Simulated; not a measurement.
# Bridging oxygens in 80SiO₂–10CaO–10Al₂O₃ (mol %) glass

An 80SiO₂–10CaO–10Al₂O₃ (mol %) glass at 2.51 g/cm³. The cell comes from a melt at 4000 K, run with the pair potential of Pedone and co-workers (2006) and cooled to 300 K at 60 K/ps. After that cell and atoms were relaxed with PBEsol, which took the density from 2.38 to 2.51 g/cm³.

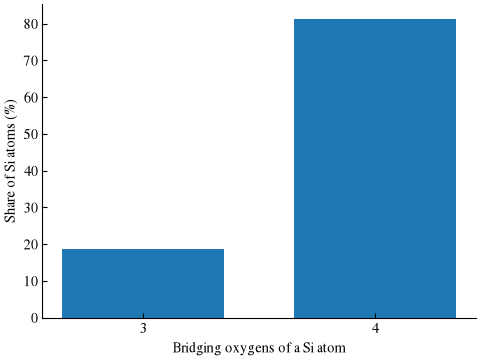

All 16 Si atoms have four oxygen neighbours. Bonds to Ca aren't counted here. An oxygen bridges where it is bound to two or more Si or Al atoms: 37 of the 40 oxygens do, 3 hang on one such atom. On average a Si atom has 3.81 bridging oxygens. Neighbouring units (each a Si or Al atom with its oxygens) share one corner each, never an edge.

Values given without a source come from calculations.

Run time: 1.9 min on 8 threads of Intel Xeon at 2.70GHz, shared host (cell relaxation, PBEsol, CaAl2Si8O20, 62 atoms, k-mesh 1×1×1, cutoff 420 eV).
